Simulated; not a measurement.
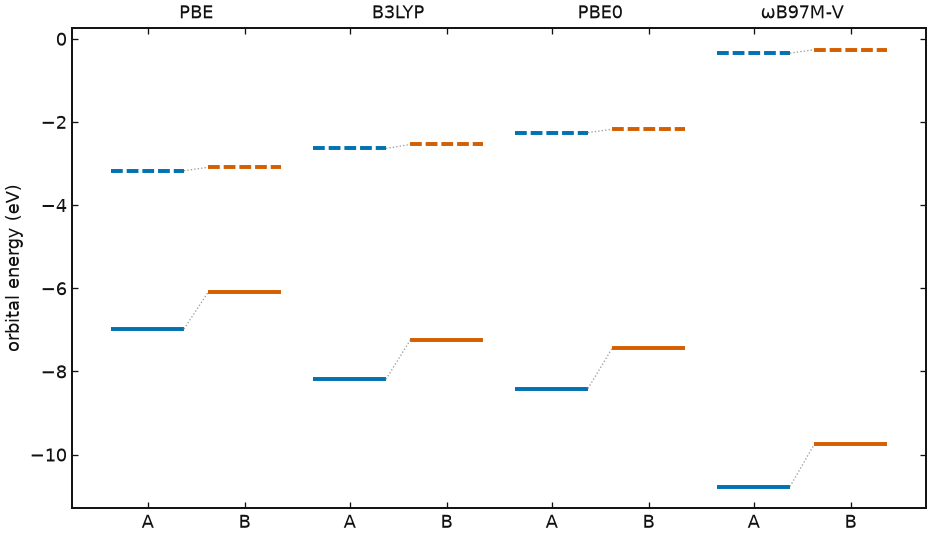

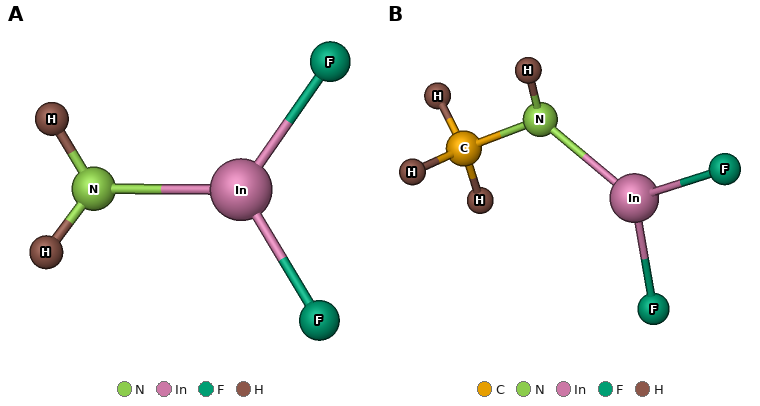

One change: A, InNH₂F₂ (SMILES [NH2][In]([F])[F]), becomes B, CH₄F₂InN (SMILES C[NH][In]([F])[F]). H on N is replaced by CH₃. HOMO (solid) and LUMO (dashed) computed in def2-TZVPP at PBE0-D4/def2-TZVP geometries, both minima by their frequencies, gas phase.

Question: What does the change do to HOMO and LUMO?

Answer: PBE: the HOMO rises by 0.89 eV, the LUMO rises by 0.08 eV, and the separation goes from 3.80 to 3.00 eV. B3LYP: the HOMO rises by 0.94 eV, the LUMO rises by 0.09 eV, and the separation goes from 5.55 to 4.70 eV. PBE0: the HOMO rises by 0.97 eV, the LUMO rises by 0.08 eV, and the separation goes from 6.16 to 5.26 eV. ωB97M-V: the HOMO rises by 1.02 eV, the LUMO rises by 0.08 eV, and the separation goes from 10.43 to 9.49 eV.

Question: Do the functionals agree on the effect?

Answer: They agree on the direction for both levels; the HOMO shift lies between 0.89 and 1.02 eV and the LUMO shift between 0.08 and 0.09 eV, while the separations themselves differ by up to 6.6 eV between functionals.

Known limits of this run: core potentials past krypton; spin-orbit coupling is left out, and with In it can shift these values; one conformer of each flexible molecule.
